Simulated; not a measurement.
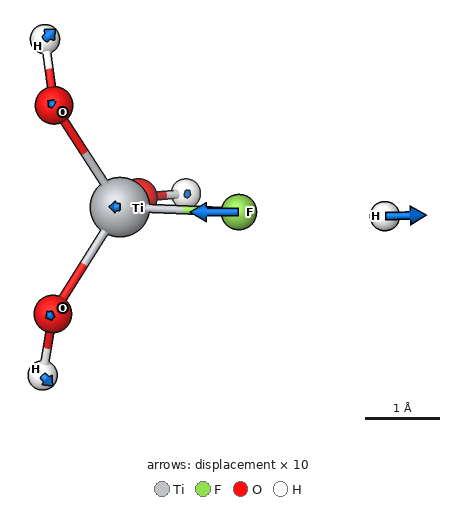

This is a relaxation of TiH4O3F (multiplicity 2). The starting structure is drawn; blue arrows show the displacements, 10 times their true length. The two geometries are superimposed by the best rigid fit.

The picture is a ball-and-stick view, seen at a tilt.

The run was meant to prepare an end point of a later path (reaction) calculation, from a guessed geometry; whether the relaxed structure still is that end point isn't judged here.

Method: UKS LDA/def2-SVP.

The input:
```yaml
crystal:
  periodic: [false, false, false]
  atoms:
    - { symbol: Ti, position_ang: [-0.032369, -0.033629, -0.010599] }
    - { symbol: F, position_ang: [0.015124, 0.075398, 1.779518] }
    - { symbol: O, position_ang: [1.613098, -0.074533, -0.657472] }
    - { symbol: H, position_ang: [2.196903, -0.807402, -0.917651] }
    - { symbol: O, position_ang: [-0.839443, 1.390007, -0.680402] }
    - { symbol: H, position_ang: [-1.75597, 1.553785, -0.961339] }
    - { symbol: O, position_ang: [-0.903297, -1.502424, -0.407782] }
    - { symbol: H, position_ang: [-1.368451, -2.283217, -0.066638] }
    - { symbol: H, position_ang: [-0.017794, 0.033516, 3.899465] }
magnetization:
  spin_polarized: true
  initial_magnetization: 1
basis:
  gaussian: { orbitals: def2-SVP }
hamiltonian:
  xc: lda
relax:
  f_tol: 0.03
  max_steps: 50
```

Command:
```bash
dft run input.yaml --threads 4 --pin off --max-ram 5120MiB --backend cpu --events-out ev --progress --plain --runs-dir out
```

### What happened in the run?

After 4 accepted moves (5 points after the start) the energy has fallen by 0.63 kcal/mol. Largest force component: 1.1 eV/Å at the start, 0.015 eV/Å at the end. The line search rejected the trial step at point 3 of the run, counted from 0. F2 moves most after the best rigid fit: 0.069 Å. Largest moves by element: F 0.069 Å, H 0.058 Å, Ti 0.017 Å, O 0.013 Å. Some distances before and after: Ti1–F2 1.794 → 1.750 Å. Cost: 7.9 s on 4 threads of Arm Neoverse V1 (shared host), peak memory 0.19 GiB.
